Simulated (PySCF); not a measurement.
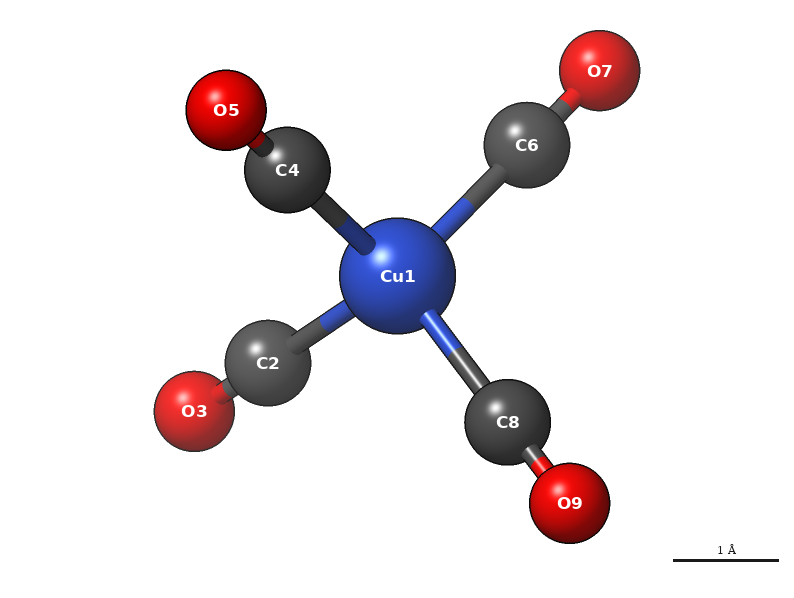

Numbered structure. The species has charge +1 and is a spin singlet. The geometry was computed by an optimisation with PBE0-D3(BJ)/def2-SVP. No frequency run is at hand to confirm it as a minimum.

Which atoms are bonded, and how long are the bonds?

```tsv
bond	length (Å)
Cu1–C2	1.996
Cu1–C4	1.997
Cu1–C6	1.996
Cu1–C8	1.997
C2–O3	1.120
C4–O5	1.120
C6–O7	1.120
C8–O9	1.120
```

The PBE0-D3(BJ)/def2-SVP geometry optimisation behind this (9 atoms in its input) took 1.9 min of wall time on one thread of Arm Neoverse V1, with a peak memory of 0.52 GiB. The host was shared with other jobs, which can slow a run.
